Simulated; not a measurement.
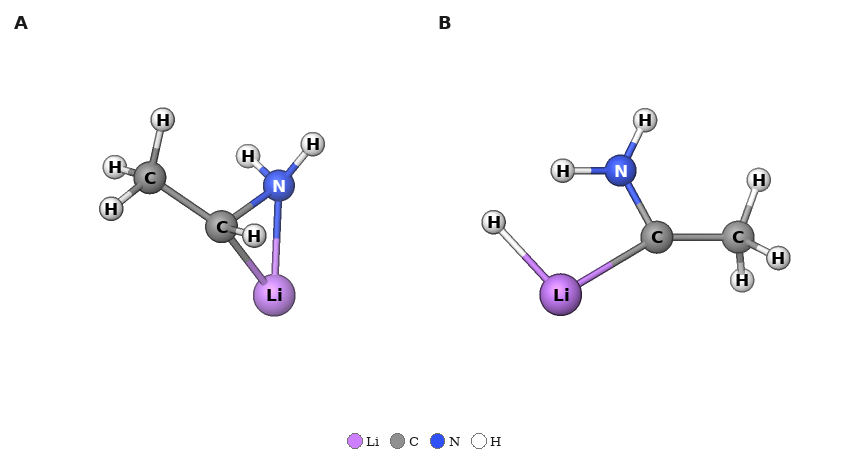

2 stationary structures of one formula. Geometries: PBE0-D4/def2-TZVP. Electronic energies: RHF-CCSD(T) (frozen core)/def2-TZVPP, without zero-point energy. No frequency run is at hand to confirm each as a minimum. Each is one conformer, not always the lowest.

**Rank them by energy, lowest first.**

A is lowest; B lies 24.6 kcal/mol above it.

Give E(B) − E(A) in kcal/mol at these levels too: ωB97M-V/def2-TZVPP; r2SCAN-D4/def2-TZVPP; RHF-CCSD(T) (frozen core)/def2-TZVPP; PBE-D4/def2-TZVPP; PBE0-D4/def2-TZVPP; B3LYP-D4/def2-TZVPP.

```
                               level  E(B) − E(A) (kcal/mol)
                  ωB97M-V/def2-TZVPP                   +22.8
                r2SCAN-D4/def2-TZVPP                   +23.9
RHF-CCSD(T) (frozen core)/def2-TZVPP                   +24.6
                   PBE-D4/def2-TZVPP                   +22.6
                  PBE0-D4/def2-TZVPP                   +24.6
                 B3LYP-D4/def2-TZVPP                   +21.2
```

Timing: 12 timed runs behind this (inputs of 10 atoms) needed 2.2 to 73 s of wall time each (median 3.6 s), on 2 threads of Arm Neoverse V1. Of these: PBE-D4/def2-TZVPP (2 runs), 2.2 s each; CCSD(T)/def2-TZVPP (2 runs), 65 to 73 s each. Each time covers all that its run computed. The hosts were shared, and the program was a development build.
